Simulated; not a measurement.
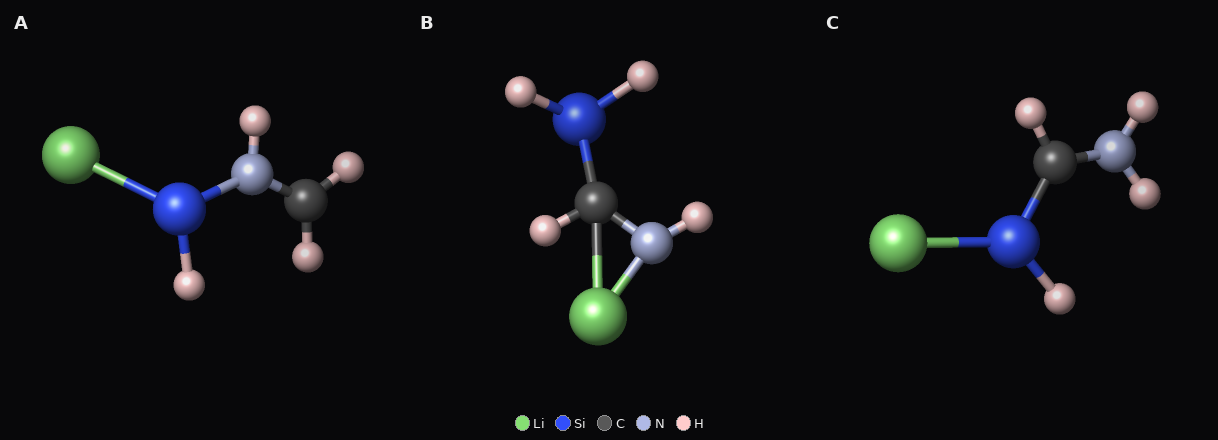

3 stationary structures of one formula. Geometries: PBE0-D4/def2-TZVP. Electronic energies: B3LYP-D4/def2-TZVPP, without zero-point energy. No frequency run is at hand to confirm each as a minimum. Each is one conformer, not always the lowest.

Question: Which is lowest in energy, and by how much?

Answer: B is lowest (C1); C lies 9.5 kcal/mol above it (C1), A lies 17.1 kcal/mol above it (C1).

Cost: 3 timed runs behind this (B3LYP-D4/def2-TZVPP; inputs of 8 atoms) took 2.7 to 2.9 s of wall time each, on 2 threads of Arm Neoverse V1. The hosts were shared with other jobs. The program was a development build.
